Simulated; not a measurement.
# States layer by layer in a monolayer of Bi₂Se₃ quintuple layer

The density of states of a monolayer of Bi₂Se₃ quintuple layer, projected onto the atoms of each layer (PBE, 12 × 12 k-points in the plane). Symbols along the top name the layers, the dashed line is the valence edge. The brightest or darkest 1 % of values share one colour.

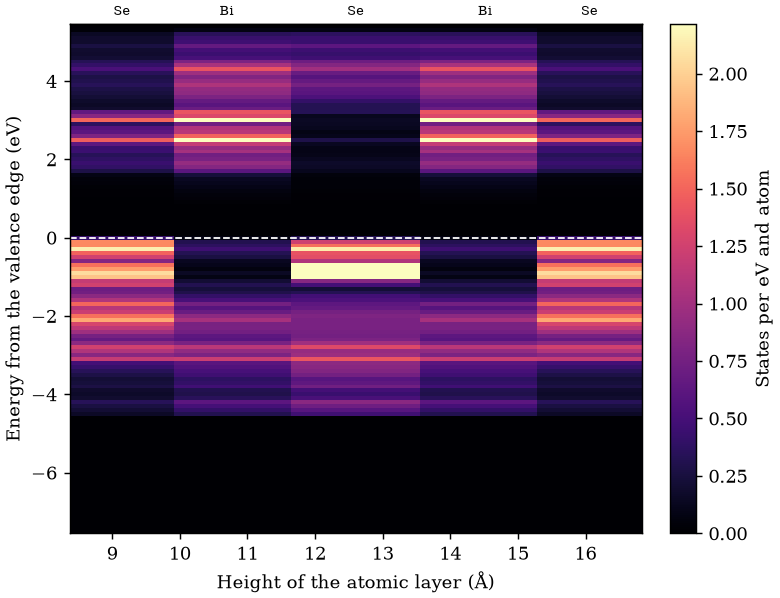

On this mesh of k-points the gap is 0.79 eV, and no layer has states in it. In the top 1 eV of the valence band the Se layer at 12.6 Å has the most states per atom (1.73 per eV), in the lowest 1 eV of the conduction band the Bi layers at 10.7 and 14.5 Å (0.14). Spin–orbit coupling is left out.

Values given without a source come from calculations.

The run (SCF, bands and DOS, PBE, Bi2Se3, 5 atoms, k-mesh 12×12×1, cutoff 420 eV) took 55 s on 4 threads of Arm Neoverse V1, shared host.
